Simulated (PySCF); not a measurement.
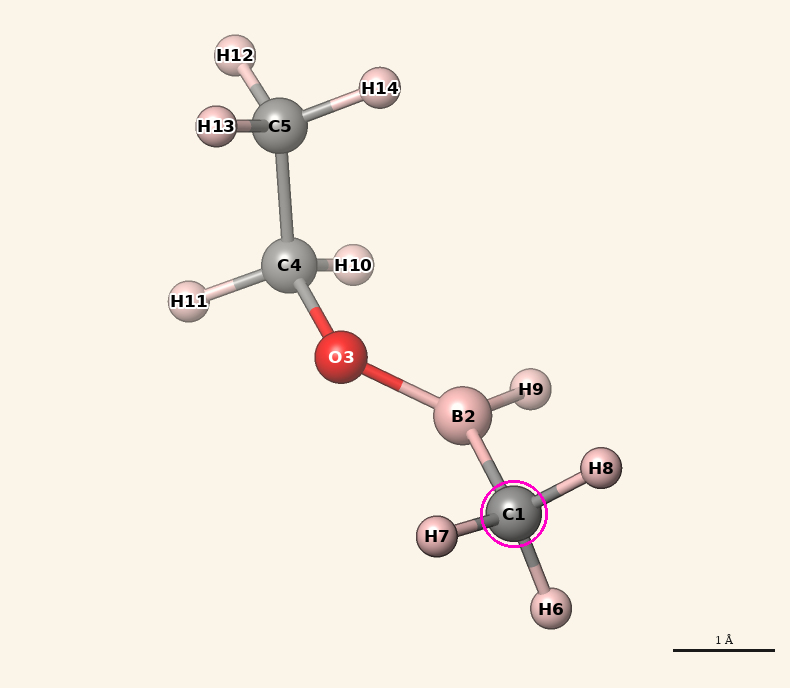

Orthographic view. Atoms fade into the background with distance from the viewer. Computed geometry: PBE0-D3(BJ)/def2-SVP optimisation. No frequency run is at hand to confirm it as a minimum.

Q: Which atoms are bonded to the circled atom?

A: The circled atom is C1; it is bonded to B2, H6, H7, H8.

Q: Which atom is farthest from the viewer?

A: H10, 1.7 Å behind the mean position.

Q: What is the shortest path along bonds from the circled atom to H13?

A: C1–B2–O3–C4–C5–H13, 5 bonds; through space the two are 4.88 Å apart.

Q: Which two atoms are farthest apart in space?

A: H6 and H12, 6.54 Å.

The PBE0-D3(BJ)/def2-SVP geometry optimisation behind this (14 atoms in its input) took 31 s of wall time on one thread of Arm Neoverse V2, with a peak memory of 0.48 GiB. The host was shared, so the time is rough.
